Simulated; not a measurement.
C2H6AlBr···H2

```yaml
atoms:
  - { symbol: Al, position_ang: [0.0271, 0.8723, -0.4861] }
  - { symbol: H, position_ang: [-0.0210, -0.3792, 1.7588] }
  - { symbol: C, position_ang: [1.7573, 0.0355, -0.8843] }
  - { symbol: H, position_ang: [1.6994, -1.0738, -0.8753] }
  - { symbol: H, position_ang: [2.1015, 0.3352, -1.8989] }
  - { symbol: H, position_ang: [2.5472, 0.3515, -0.1721] }
  - { symbol: C, position_ang: [-1.7321, 0.1105, -0.9064] }
  - { symbol: H, position_ang: [-1.7396, -0.9969, -0.8133] }
  - { symbol: H, position_ang: [-2.5351, 0.5233, -0.2614] }
  - { symbol: H, position_ang: [-2.0077, 0.3471, -1.9587] }
  - { symbol: Br, position_ang: [0.0730, 3.0455, 0.2997] }
  - { symbol: H, position_ang: [-0.0029, 0.3600, 1.9712] }
```

All numbers below come from RKS BLYP-D4/def2-SVP.

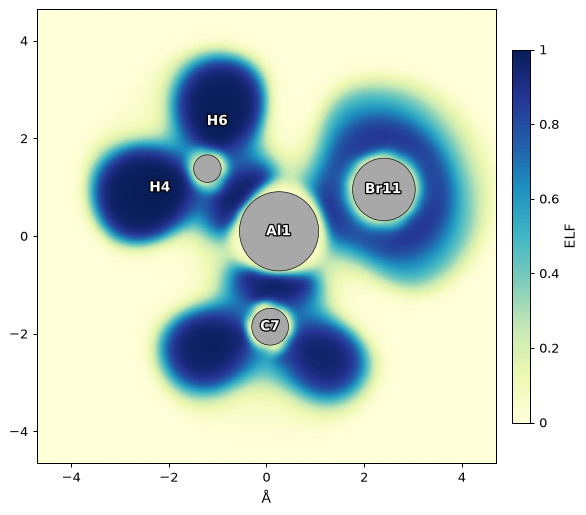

Figure 1. Electron localisation function on the plane of atoms C7, Al1 and Br11. Grey discs cover the atomic cores.

Q: What does the map show?

A: The section cuts through Al, H, C and Br sites. C–Al (1.96 Å): the ELF peaks at about 0.95 between the atoms (a shared but strongly polarised pair). Al–Br (2.31 Å): the ELF peaks at about 0.85 in the valence shell of Br, 1.1 Å from its nucleus, and is about 0.85 at the midpoint. The ELF also peaks beside Br11, away from the bonds: lone-pair regions.

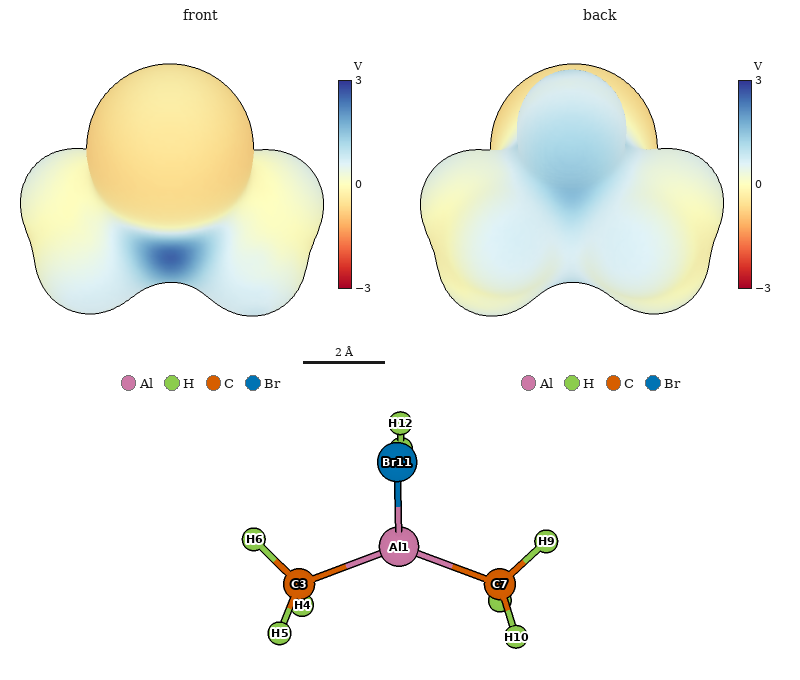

Figure 2. The molecular electrostatic potential painted on the density surface at 0.002 e/bohr³, seen from the front and from behind; the colour scale runs from red (negative) to blue (positive). The bare structure is drawn below in the same view.

Q: Where is the surface potential most negative and most positive?

A: The most negative region (about −0.7 V) lies over Br11, the most positive (about +2.3 V) over Al1.

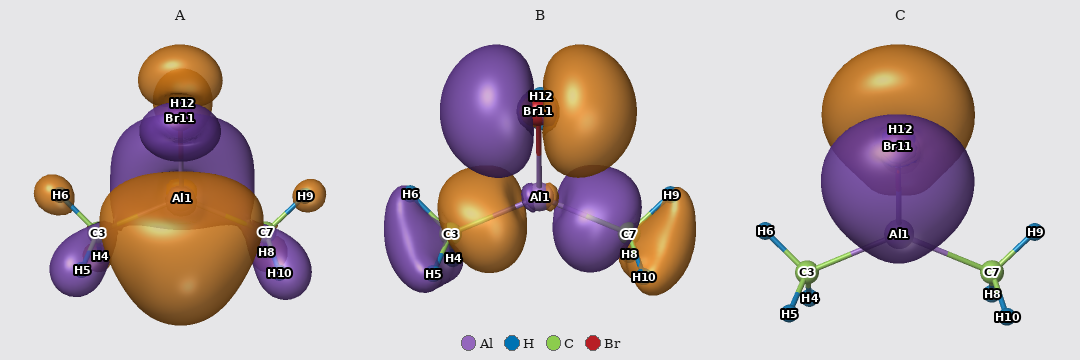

Figure 3. Three frontier orbitals at ±0.08 Å⁻³ᐟ² (orange and purple are the two phases), in no order.

Q: Which picture is the HOMO−1, the HOMO and the LUMO?

A: C is the HOMO−1 (−6.63 eV). It lies mainly on Br11 (about 90 %); largely a lone pair of Br11. B is the HOMO (−6.12 eV). Its weight (Hirshfeld) is mainly on Br11 (about 55 %), C3 (about 15 %), C7 (about 15 %) and Al1 (about 10 %). A is the LUMO (−0.82 eV). Its weight (Hirshfeld) is mainly on Al1 (about 60 %), Br11 (about 10 %), C3 (about 5 %) and C7 (about 5 %).

Q: What is the HOMO–LUMO gap?

A: 5.30 eV between the orbital energies.

Timing: the BLYP-D4/def2-SVP relaxation behind this (12 atoms in its input) took 28 s on 4 threads of Arm Neoverse V2, with a peak memory of 0.17 GiB. Launch command: `dft run input.yaml --threads 4 --pin off --max-ram 5120MiB --backend cpu --events-out ev --progress --plain --runs-dir out`. The host was shared, so the time is rough. The program was a development build.
